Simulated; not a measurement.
Single-point calculation of As

As (2 atoms in the cell), computed with DFT, RPBE, all-electron LAPW.

The run did not end well. Figures and captions count atoms from 1; the log counts them from 0 in places.

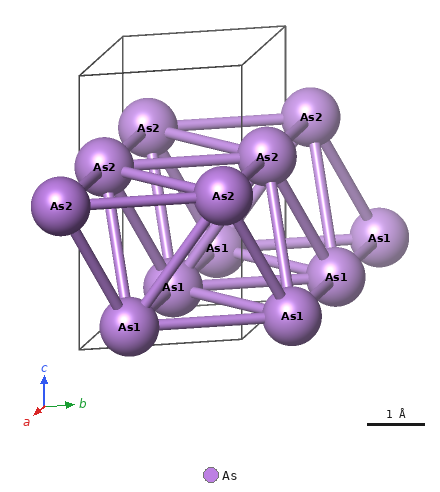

Figure 1. The input geometry (ball-and-stick view of the cell of the calculation, repeated 3 × 2 × 1, seen slightly off an axis; atoms are numbered from 1 in the order of the input). An atom can appear more than once, as a periodic image.

## Input file
```yaml
crystal:
  lattice:
    - [2.9825923568, 0.0, 0.0]
    - [-1.4912961784, 2.5830007501, 0.0]
    - [0.0, 0.0, 5.0049187249]
  atoms:
    - { symbol: As, position: [0.3333333333, 0.6666666667, 0.25] }
    - { symbol: As, position: [0.6666666667, 0.3333333333, 0.75] }
  symmetry: { detect: false }
kpoints:
  mp_grid: { grid: [15, 15, 8] }
scf:
  occupations: { method: fermi_dirac, width: 0.08 }
  mixing: { algorithm: broyden, beta: 0.7 }
hamiltonian:
  xc: rpbe
  pseudopotentials:
    kind: all_electron
    lapw: { basis_error: 0.001, muffin_tin_radii: { As: 1.399 } }
output:
  forces: true
  stress: true
  eigenvalues: true
```

Hardware: 1 thread of Arm Neoverse V1, 24 GiB of memory available, shared host.

Launched with:
```bash
dft run input.yaml --threads 1 --pin off --max-ram 2048MiB --backend cpu --events-out ev --progress --plain --runs-dir out
```

## What the program printed
```
LAPW: plane waves up to 7.511 Å⁻¹, error target 1.0e-3 eV per atom; small_component_spin mean_spin; As in spheres of 1.399 Å, 23 of its electrons in bands, Dirac shells [] (how accurate: hamiltonian.pseudopotentials.lapw.basis_error, Limitations)
Engine: dft, aarch64-unknown-linux-gnu
Pseudopotentials: kind: all_electron
Pseudopotential: As, LAPW, valence charge 23, lapw/all_electron/scalar/gaussian/As, Koelling and Harmon's equation, gaussian nucleus
Functional definition: RPBE
  parameter kappa = 0.804
  parameter beta = 0.06672455060314922
  exchange = rpbe_x(kappa = kappa, mu = beta*pi^2/3)
  correlation = pbe_c(beta = beta)
Crystal: 2 atoms, lattice volume = 38.558 Å³
Basis set: ecut = 214.95473870800518 eV, 287 PW (Γ), exchange–correlation at level 2
Bands: 28, of which v1, the nominal top of the filled ones, is band 23 counted from 1 (22 counted from 0)
Symmetry: 1 space group operations
k-points: 901 of 1800 (time reversal used)
Non-local potential: As, projectors of the file, none
Initial density: superposition of atomic densities (chi_scale 0.1, normalization cell)
Initial wavefunctions: plane waves of lowest kinetic energy (no species holds an atomic orbital)
Functional: x = rpbe, c = pbe(β = 0.06672455060314922)
iter 1 solved again at ethr=2.47e-5 eV; its pass at ethr=1.00e-1 eV (dr2=1.13e-2 eV) is discarded
SCF iter   1: F=—  HF=-123058.504057 eV  |F-HF|=—  |Δ(HF+E_count)|=         —  Δρ=6.93e-3  dr2=1.14e-2  ethr=2.47e-5  ⟨swp⟩=3.2  Hψ=171206  notcnv=0
preconditioner: auto → Kerker (q_TF=auto, 2.810 Å⁻¹)  [metal: Δε(μ)=0.035 eV  Ē_g=11.051 eV  σ=0.080 eV  W_gap=0.11  n_scr=22 (ndim 8)  ℏωp=18.9 eV  f_vac=0.000  D(μ)=1.08/eV (n_scr^D=2)]
SCF iter   2: F=—  HF=-123058.494901 eV  |F-HF|=—  |Δ(HF+E_count)|=   9.16e-3  Δρ=3.25e-3  dr2=3.22e-3  ethr=2.47e-5  ⟨swp⟩=2.0  Hψ=75323  notcnv=0  κ⁻¹=1.0e0(r=1)
SCF iter   3: F=—  HF=-123058.494950 eV  |F-HF|=—  |Δ(HF+E_count)|=   4.90e-5  Δρ=1.94e-3  dr2=1.31e-3  ethr=6.99e-6  ⟨swp⟩=2.0  Hψ=75284  notcnv=0  κ⁻¹=1.7e-1(r=2)
SCF iter   4: F=—  HF=-123058.494713 eV  |F-HF|=—  |Δ(HF+E_count)|=   2.37e-4  Δρ=1.03e-3  dr2=4.14e-4  ethr=2.84e-6  ⟨swp⟩=2.0  Hψ=75284  notcnv=0  κ⁻¹=4.9e-3(r=3)
```

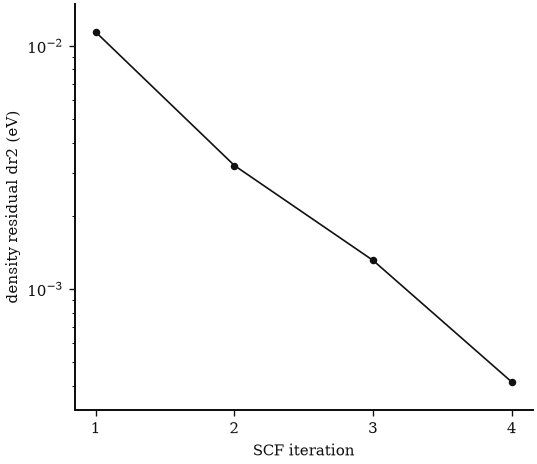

Figure 2. Convergence of the self-consistent field: density residual dr2 against the SCF iteration. The run ended after 4 iterations.

## Outcome

- outcome: stopped at the time limit
- space group (tolerance 0.01 Å): P6₃/mmc (194)
- wall time: 2.2 min
- peak memory: 1.2 GiB

## What went wrong

Settings chosen away from the usual ones: crystal.symmetry = {"detect": false}, scf.mixing.algorithm = "broyden", scf.mixing.beta = 0.7, hamiltonian.xc = "rpbe". The run was cut off by its time limit, so the output is incomplete.
